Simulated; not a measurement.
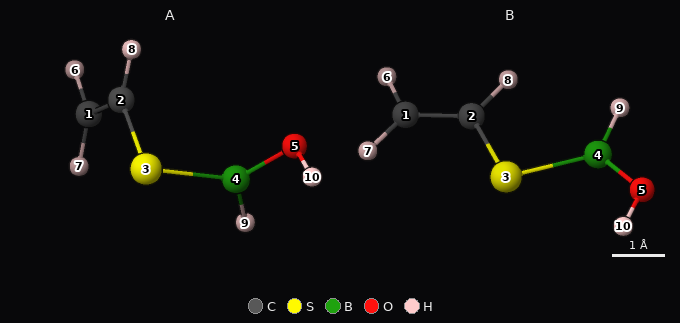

Two geometries of C₂H₅BOS, drawn at one scale. One is the start of a relaxation, the other its converged end. A ball-and-stick model, seen from a free direction.

Theory: RHF/def2-SVP. Settings: no spin polarisation; force threshold 0.015 eV/Å; at most 40 steps.

**Which of the two is the end point?**

Structure B is the relaxed one. The run was meant to prepare an end point of a later path (torsion) calculation, from a guessed geometry; whether the relaxed structure still is that end point isn't judged here. The energy falls by 34.1 kcal/mol in 30 accepted moves (32 points after the start). The largest force component goes from 2.3 to 0.014 eV/Å. The line search rejected the trial steps at points 13, 23 of the run, counted from 0. The largest move after the best rigid fit is that of H9, 2.36 Å. Largest moves by element: H 2.36 Å, O 0.95 Å, C 0.74 Å, B 0.68 Å, S 0.68 Å. Among the contacts that change: B4–O5 1.426 → 1.341 Å, S3–B4 1.884 → 1.824 Å, C1–H6 1.142 → 1.082 Å, B4–H9 1.255 → 1.196 Å. Among the angles between lasting bonds that change: B4–O5–H10 107.3° → 117.0°, C2–S3–B4 95.9° → 103.2°, C1–C2–S3 118.8° → 123.1°. Among other motions, groups turn about B4–O5 by about 90°, S3–B4 by about 90°, C2–S3 by about 85°.

Limits of the set-up: Hartree-Fock leaves out electron correlation.

Cost: the run behind this (10 atoms in its input) took 2.1 min of wall time on one thread of Intel Xeon at 2.7 GHz, with a peak memory of 0.2 GiB. The command was `dft run input.yaml --threads 1 --pin off --max-ram 2048MiB --backend cpu --events-out ev --progress --plain --runs-dir out`. The host was shared, so the time is rough. The program was a development build.
